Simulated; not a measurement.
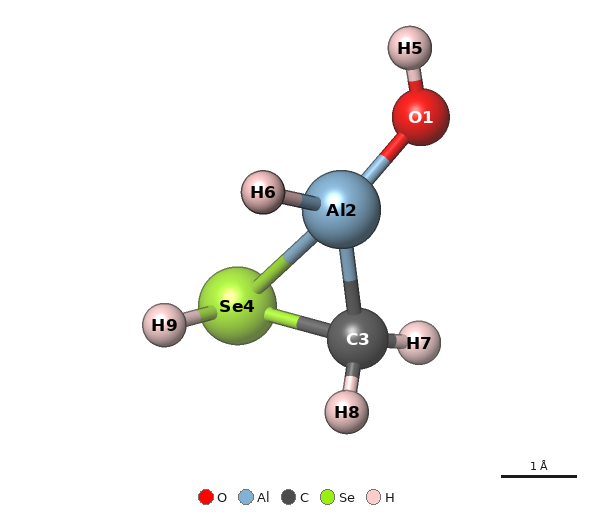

Orthographic view. Atoms fade into the background with distance from the viewer. The computed structure is the end point of a PBE-D4/def2-SVP optimisation. No frequency run is at hand to confirm it as a minimum.

Give the geometry as a Z-matrix, atoms in numerical order, with these reference atoms: 2 to 1; 3 to 2, 1; 4 to 3, 2, 1; 5 to 1, 2, 3; 6 to 2, 1, 5; 7 to 3, 2, 6; 8 to 3, 7, 4; 9 to 4, 3, 8.

```
O  
Al   1   1.728
C    2   1.956   1   115.7
Se   3   2.023   2    87.8   1  -101.7
H    1   0.970   2   121.8   3   166.8
H    2   1.598   1   122.3   5   -16.0
H    3   1.108   2   115.1   6  -174.8
H    3   1.105   7   109.8   4   116.3
H    4   1.488   3    94.9   8    51.7
```

Run time: a run of the calculation behind this (9 atoms in its input) took 15 s of wall time on 4 threads of Arm Neoverse V1. The host was shared, and the program was a development build.
